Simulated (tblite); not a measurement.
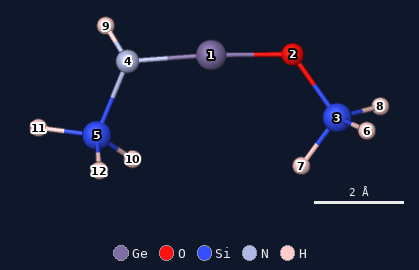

The starting structure (ball-and-stick view, seen on its broad side; atoms are numbered from 1 in the order of the input). Sticks mark near contacts.

GeSi2NH7O: geometry relaxation

System: GeSi2NH7O, multiplicity 3.
Method: GFN2-xTB geometry optimisation, gas phase (tblite 0.8.0).

### What the program printed
```
step      E/eV     max force
  0    -432.54216    3.267
  1    -432.99638    2.322
  2    -433.16070    2.242
  3    -433.22066    0.692
  4    -433.26242    0.645
  5    -433.36794    0.666
  6    -433.38564    0.451
  7    -433.40609    0.546
  8    -433.42680    0.721
  9    -433.46077    0.631
 10    -433.48250    0.458
 11    -433.49872    0.376
 12    -433.51407    0.412
 13    -433.52917    0.479
 14    -433.54565    0.479
 15    -433.56649    0.464
 16    -433.58636    0.489
 17    -433.60398    0.439
 18    -433.61599    0.360
 19    -433.62516    0.319
 20    -433.63451    0.473
 21    -433.64754    0.603
 22    -433.66475    0.564
 23    -433.68262    0.642
 24    -433.69610    0.276
 25    -433.70334    0.309
 26    -433.71170    0.345
 27    -433.73306    0.546
 28    -433.75052    0.550
 29    -433.76035    0.341
 30    -433.76692    0.209
 31    -433.77120    0.193
 32    -433.77705    0.432
 33    -433.78993    0.544
 34    -433.80691    0.467
 35    -433.81407    0.250
 36    -433.81891    0.130
 37    -433.82058    0.128
 38    -433.82249    0.120
 39    -433.82443    0.167
 40    -433.82699    0.160
 41    -433.82996    0.157
 42    -433.83210    0.093
 43    -433.83314    0.089
 44    -433.83400    0.094
 45    -433.83534    0.151
 46    -433.83752    0.185
 47    -433.84015    0.156
 48    -433.84211    0.088
 49    -433.84304    0.072
 50    -433.84354    0.066
 51    -433.84424    0.083
 52    -433.84521    0.098
 53    -433.84635    0.084
 54    -433.84733    0.085
 55    -433.84799    0.080
 56    -433.84840    0.049
 57    -433.84870    0.046
 58    -433.84903    0.058
 59    -433.84955    0.091
 60    -433.85046    0.122
 61    -433.85175    0.120
 62    -433.85307    0.086
 63    -433.85401    0.065
 64    -433.85457    0.066
 65    -433.85523    0.076
 66    -433.85644    0.099
 67    -433.85861    0.155
 68    -433.86193    0.170
 69    -433.86536    0.144
 70    -433.86700    0.126
 71    -433.86825    0.125
 72    -433.86955    0.113
 73    -433.87236    0.169
 74    -433.87717    0.309
 75    -433.88373    0.398
 76    -433.89000    0.477
 77    -433.88936    0.315
 78    -433.89876    0.316
 79    -433.90162    0.188
 80    -433.90601    0.170
 81    -433.91604    0.247
 82    -433.92707    0.238
 83    -433.93706    0.413
 84    -433.94032    0.299
 85    -433.94847    0.237
 86    -433.95285    0.158
 87    -433.95752    0.188
 88    -433.95937    0.122
 89    -433.96118    0.087
 90    -433.96230    0.083
 91    -433.96321    0.076
 92    -433.96416    0.065
 93    -433.96504    0.075
 94    -433.96589    0.076
 95    -433.96686    0.087
 96    -433.96795    0.141
 97    -433.96908    0.165
 98    -433.97023    0.144
 99    -433.97160    0.091
100    -433.97344    0.106
101    -433.97552    0.133
102    -433.97724    0.112
103    -433.97829    0.103
104    -433.97897    0.089
105    -433.97970    0.069
106    -433.98067    0.071
107    -433.98186    0.062
108    -433.98253    0.072
109    -433.98324    0.098
110    -433.98387    0.106
111    -433.98449    0.087
112    -433.98494    0.048
113    -433.98527    0.042
114    -433.98548    0.035
115    -433.98561    0.028
116    -433.98570    0.029
117    -433.98578    0.026
118    -433.98586    0.034
119    -433.98599    0.039
120    -433.98618    0.064
121    -433.98645    0.075
122    -433.98673    0.058
123    -433.98690    0.030
124    -433.98698    0.024
125    -433.98703    0.020
126    -433.98709    0.022
127    -433.98717    0.021
128    -433.98730    0.028
129    -433.98750    0.034
130    -433.98782    0.045
131    -433.98825    0.054
132    -433.98873    0.059
133    -433.98923    0.056
134    -433.98974    0.054
135    -433.99031    0.071
136    -433.99087    0.073
137    -433.99139    0.056
138    -433.99178    0.053
139    -433.99210    0.056
140    -433.99235    0.054
141    -433.99266    0.056
142    -433.99294    0.070
143    -433.99340    0.067
144    -433.99379    0.052
145    -433.99395    0.043
146    -433.99407    0.035
147    -433.99418    0.030
148    -433.99427    0.026
149    -433.99433    0.023
150    -433.99438    0.021
151    -433.99442    0.019
152    -433.99447    0.015
153    -433.99452    0.014
154    -433.99457    0.020
155    -433.99462    0.021
156    -433.99468    0.019
157    -433.99474    0.021
158    -433.99482    0.020
159    -433.99490    0.023
160    -433.99497    0.025
161    -433.99506    0.022
162    -433.99514    0.021
163    -433.99521    0.021
164    -433.99526    0.016
165    -433.99529    0.016
166    -433.99533    0.012
167    -433.99536    0.018
168    -433.99540    0.019
169    -433.99543    0.016
170    -433.99545    0.013
171    -433.99547    0.008
```

### Trajectory as extended XYZ (Å, eV, eV/Å), 9 of the 26 frames kept, from step=0 to step=171
```
12
Properties=species:S:1:pos:R:3:forces:R:3 step=0 energy=-432.54216
Ge   -0.2653    1.8012   -0.7878    0.5440   0.2560  -0.4620
O    -1.8469    2.2520   -1.6384   -2.4700  -1.6690  -1.3380
Si   -2.9275    1.1190   -2.4421    1.2430   2.0520   0.7430
N     1.1560    1.1624    0.2987    0.9750  -1.5980   1.6180
Si    1.2549   -0.6840    0.5521   -0.8930   2.8460  -0.1430
H    -2.7511    1.2067   -3.8632    0.2650   0.1690  -0.4980
H    -2.6492   -0.1940   -1.9904    0.3030  -0.9680   0.4010
H    -4.2846    1.4455   -2.1196   -0.4390   0.3880   0.3520
H     1.3756    1.7332    1.1344   -0.1240  -0.5950  -0.5520
H    -0.0736   -1.1556    0.7637   -0.8580  -0.3370   0.2280
H     2.0321   -0.9339    1.6988    0.7510  -0.0480   1.0960
H     1.8087   -1.2426   -0.5943    0.7040  -0.4960  -1.4440
12
Properties=species:S:1:pos:R:3:forces:R:3 step=21 energy=-433.64754
Ge    0.0480    2.3371   -1.0562   -0.0480  -0.0530  -0.0380
O    -1.7958    1.8031   -1.4907   -0.3200  -0.4330  -0.2710
Si   -2.8979    1.0342   -2.3719    0.1980   0.2720   0.1500
N     1.2000    1.0976    0.3468   -0.0540  -0.0200  -0.1260
Si    1.1991   -0.6074    0.5250   -0.0010  -0.0040   0.0090
H    -2.7294    1.2608   -3.8338    0.0600  -0.0330   0.1840
H    -2.8301   -0.4204   -2.1196    0.0030   0.2000   0.0060
H    -4.2272    1.6321   -2.0575    0.3130  -0.0850   0.0700
H     1.1944    1.6253    1.2070   -0.0390  -0.0140   0.0810
H    -0.1151   -1.1889    0.8453   -0.0400   0.0130  -0.0510
H     2.0350   -0.8687    1.7199    0.0040   0.0610  -0.1040
H     1.7481   -1.1951   -0.7023   -0.0750   0.0950   0.0890
12
Properties=species:S:1:pos:R:3:forces:R:3 step=42 energy=-433.83210
Ge    0.0927    2.3027   -1.0805    0.0340  -0.0110  -0.0310
O    -1.3792    1.1935   -1.5003   -0.0040   0.0020   0.0090
Si   -2.7465    0.9611   -2.2878   -0.0460  -0.0200   0.0510
N     1.0796    1.2116    0.3359   -0.0820   0.0210   0.0380
Si    1.0255   -0.5040    0.4087    0.0470  -0.0080   0.0010
H    -2.5552    1.2929   -3.7038   -0.0180   0.0040  -0.0830
H    -2.9898   -0.4828   -2.1323    0.0190   0.0290   0.0380
H    -3.8493    1.7646   -1.7339    0.0670  -0.0460  -0.0070
H     0.8692    1.6502    1.2234    0.0330   0.0070   0.0260
H    -0.2239   -1.1714    0.7883   -0.0670   0.0310   0.0050
H     1.9699   -0.6685    1.5391    0.0070  -0.0480   0.0070
H     1.5360   -1.0399   -0.8448    0.0100   0.0390  -0.0550
12
Properties=species:S:1:pos:R:3:forces:R:3 step=63 energy=-433.85401
Ge    0.1967    2.3178   -1.1173    0.0020  -0.0020  -0.0120
O    -1.2857    1.2086   -1.5559   -0.0360  -0.0020  -0.0280
Si   -2.6885    0.9263   -2.2596    0.0120   0.0210   0.0590
N     1.0695    1.2505    0.4079   -0.0250  -0.0340  -0.0030
Si    0.9788   -0.4668    0.3685   -0.0170  -0.0100  -0.0050
H    -2.5948    1.1671   -3.7093    0.0040   0.0020   0.0480
H    -2.9346   -0.5019   -1.9994    0.0570  -0.0270   0.0180
H    -3.7632    1.7323   -1.6629    0.0180   0.0180  -0.0430
H     0.7901    1.6634    1.2890    0.0090  -0.0220  -0.0010
H    -0.3209   -1.0649    0.6988   -0.0210  -0.0010  -0.0350
H     1.8927   -0.8234    1.4779    0.0070   0.0520   0.0100
H     1.4891   -0.8992   -0.9258   -0.0090   0.0060  -0.0080
12
Properties=species:S:1:pos:R:3:forces:R:3 step=84 energy=-433.94032
Ge    0.5748    2.7727   -1.1252   -0.0410  -0.0960  -0.0900
O    -1.1096    1.8272   -1.6581   -0.2020  -0.2180  -0.0290
Si   -2.3256    0.8659   -1.9326    0.0100   0.2730   0.0910
N     0.7899    1.2351    0.2930   -0.0710  -0.0930  -0.1520
Si    0.7216   -0.4551    0.0794    0.0470   0.0880  -0.0360
H    -2.4281    0.4433   -3.3396    0.1070  -0.0300   0.0830
H    -2.1039   -0.3712   -1.0793   -0.0210   0.1100  -0.1150
H    -3.5975    1.4699   -1.4806    0.1140  -0.0620   0.0090
H     0.3291    1.5755    1.1235    0.0350  -0.0750   0.1490
H    -0.7054   -0.9032   -0.0333    0.0220   0.0220  -0.0310
H     1.2376   -1.1020    1.2914   -0.0100   0.0060   0.0900
H     1.4463   -0.8481   -1.1266    0.0110   0.0730   0.0310
12
Properties=species:S:1:pos:R:3:forces:R:3 step=112 energy=-433.98494
Ge    0.6002    2.6244   -1.2358    0.0110   0.0080   0.0120
O    -1.2419    1.9180   -1.5983    0.0100  -0.0100   0.0000
Si   -2.3891    0.8992   -1.8989   -0.0390  -0.0090  -0.0250
N     0.8049    1.2327    0.3031    0.0000   0.0350  -0.0320
Si    0.7554   -0.4444    0.0663    0.0140   0.0110  -0.0310
H    -2.3818    0.3769   -3.2732    0.0050   0.0110   0.0050
H    -2.0947   -0.3258   -1.0394    0.0140  -0.0150  -0.0020
H    -3.6960    1.4168   -1.4828    0.0050   0.0120   0.0200
H     0.4742    1.5693    1.1962    0.0020   0.0030   0.0110
H    -0.6621   -0.8153   -0.3029   -0.0260  -0.0240  -0.0090
H     1.0214   -1.1568    1.3237    0.0000  -0.0170   0.0260
H     1.6385   -0.7851   -1.0461    0.0050  -0.0050   0.0250
12
Properties=species:S:1:pos:R:3:forces:R:3 step=133 energy=-433.98923
Ge    0.6062    2.6196   -1.2585    0.0250   0.0000   0.0010
O    -1.2142    1.8830   -1.6352    0.0000  -0.0060   0.0140
Si   -2.3967    0.8952   -1.9020   -0.0430   0.0320   0.0160
N     0.7916    1.2387    0.2920    0.0100   0.0030  -0.0320
Si    0.7577   -0.4433    0.0803   -0.0050  -0.0140   0.0040
H    -2.4734    0.4699   -3.3056   -0.0110  -0.0220   0.0140
H    -2.0756   -0.3693   -1.1127    0.0210  -0.0050  -0.0300
H    -3.6650    1.4078   -1.3671    0.0190  -0.0090  -0.0110
H     0.4576    1.5899    1.1786   -0.0170  -0.0230  -0.0060
H    -0.6317   -0.8570   -0.3592    0.0360   0.0210   0.0180
H     0.9667   -1.1166    1.3740   -0.0100  -0.0010  -0.0300
H     1.7058   -0.8078   -0.9725   -0.0250   0.0210   0.0410
12
Properties=species:S:1:pos:R:3:forces:R:3 step=154 energy=-433.99457
Ge    0.6787    2.5336   -1.3288    0.0050   0.0050  -0.0130
O    -1.1888    1.8816   -1.7074    0.0040   0.0080   0.0040
Si   -2.3990    0.9102   -1.8869   -0.0090  -0.0040  -0.0040
N     0.7599    1.2509    0.2937   -0.0060  -0.0160   0.0110
Si    0.7624   -0.4328    0.1008    0.0150  -0.0010  -0.0070
H    -2.6511    0.5589   -3.2900    0.0070   0.0080   0.0040
H    -1.9715   -0.4090   -1.2402   -0.0060  -0.0030   0.0050
H    -3.5919    1.3626   -1.1624   -0.0010  -0.0030   0.0000
H     0.3518    1.6125    1.1445   -0.0070   0.0000  -0.0060
H    -0.5734   -0.8482   -0.4800    0.0020  -0.0030   0.0000
H     0.8282   -1.1167    1.4039    0.0010   0.0080   0.0000
H     1.8240   -0.7938   -0.8352   -0.0050   0.0010   0.0050
12
Properties=species:S:1:pos:R:3:forces:R:3 step=171 energy=-433.99547
Ge    0.6968    2.5004   -1.3692    0.0020   0.0030  -0.0040
O    -1.1902    1.8842   -1.6761    0.0010  -0.0040  -0.0020
Si   -2.4011    0.9140   -1.8713   -0.0040   0.0030   0.0060
N     0.7462    1.2493    0.2763    0.0010  -0.0040   0.0020
Si    0.7693   -0.4378    0.1025    0.0040   0.0040  -0.0050
H    -2.6618    0.6136   -3.2841    0.0010  -0.0030  -0.0020
H    -1.9804   -0.4225   -1.2675   -0.0010   0.0030  -0.0020
H    -3.5845    1.3564   -1.1253    0.0010   0.0010   0.0000
H     0.2987    1.6182    1.1035   -0.0020  -0.0010   0.0030
H    -0.5397   -0.8755   -0.5085   -0.0050  -0.0040  -0.0020
H     0.8073   -1.0931    1.4211    0.0030  -0.0010   0.0050
H     1.8685   -0.7971   -0.7894    0.0020   0.0010   0.0010
```

This output came from the following input.

### The input
```
{"job": {"kind": "relax", "xc": "GFN2-xTB", "basis": "xTB"}, "charge": 0, "multiplicity": 3}
Ge    -0.265298     1.801237    -0.787766
O     -1.846902     2.251952    -1.638358
Si    -2.927471     1.118976    -2.442064
N      1.155977     1.162387     0.298676
Si     1.254871    -0.684043     0.552118
H     -2.751083     1.206724    -3.863167
H     -2.649194    -0.193980    -1.990427
H     -4.284646     1.445451    -2.119634
H      1.375608     1.733166     1.134364
H     -0.073592    -1.155556     0.763734
H      2.032148    -0.933857     1.698795
H      1.808673    -1.242573    -0.594313
```

The first line tells a small driver script what to run in tblite; the rest is the geometry in Å.

Launch command:
```bash
OMP_NUM_THREADS=1 python <driver script> task.json out
```

### Summary

| quantity | value |
| --- | --- |
| outcome | converged |
| total energy | −433.9955 eV |
| hardware | 1 CPU thread, shared host |
| wall time | 4.1 s |
| peak memory | 0.17 GiB |

Hardware used: one thread of Arm Neoverse V1. The machine was shared with other jobs.
